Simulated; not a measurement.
How methods differ on SiF3 (trifluorosilyl)

SiF3 has 4 atoms, charge 0, and is taken as a doublet. As SMILES, `F[Si](F)F`. Geometry: optimised at B3LYP/def2-SVP.

```xyz
4

F     0.8007   -0.5175    1.1733
Si   -0.2905    0.2190    0.2408
F    -1.0126   -0.9100   -0.6574
F     0.5024    1.2086   -0.7567
```

Each level gives the dissociation energy of the F3–Si2 bond into doublet F and singlet SiF2 (shapes relaxed at B3LYP/def2-SVP, no zero-point term) (eV). The values are calculated.

```json
{"level": "USVWN5/def2-TZVPP", "kind": "LDA", "program": "unnamed code", "value (eV)": "5.46", "CPU time (all runs)": "2.3 s"}
{"level": "UBLYP/def2-TZVPP", "kind": "GGA", "program": "unnamed code", "value (eV)": "4.50", "CPU time (all runs)": "4.3 s"}
{"level": "U-r2SCAN/def2-TZVPP", "kind": "meta-GGA", "program": "unnamed code", "value (eV)": "4.92", "CPU time (all runs)": "10 s"}
{"level": "UB3LYP/def2-TZVPP", "kind": "global hybrid", "program": "unnamed code", "value (eV)": "4.49", "CPU time (all runs)": "6 s"}
{"level": "UPBE0-D4/def2-TZVPP", "kind": "global hybrid", "program": "unnamed code", "value (eV)": "4.64", "CPU time (all runs)": "5.5 s"}
{"level": "U-wB97M-V/def2-TZVPP", "kind": "range-separated hybrid", "program": "unnamed code", "value (eV)": "4.41", "CPU time (all runs)": "20 s"}
{"level": "RPA@PBE/def2-TZVPP", "kind": "RPA", "program": "unnamed code", "value (eV)": "4.04", "CPU time (all runs)": "8 s"}
{"level": "UMP2/def2-TZVPP", "kind": "perturbation theory", "program": "unnamed code", "value (eV)": "4.97", "CPU time (all runs)": "4 s"}
```

The values span 4.04 to 5.46 eV. A fragment with an even electron count was run as a singlet and may have a lower triplet. Measured bond enthalpies also hold zero-point and thermal terms, a few tenths of an eV less. In so small a basis fixed costs decide the times, and correlated methods can beat functionals. CPU times are rough (shared hosts).

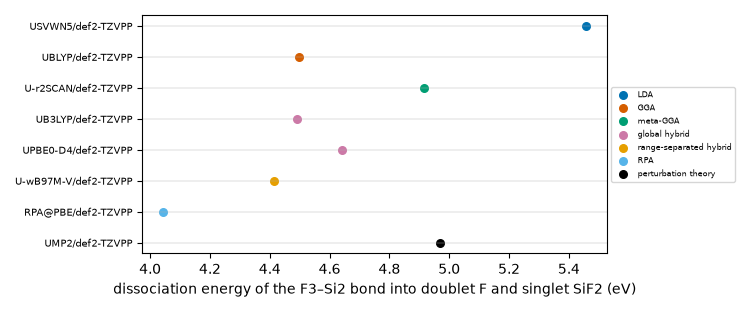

The values of the table, level by level.

Hardware used for the timed runs behind this: one thread of Arm Neoverse V1. The machines were shared with other jobs. The program was a development build.
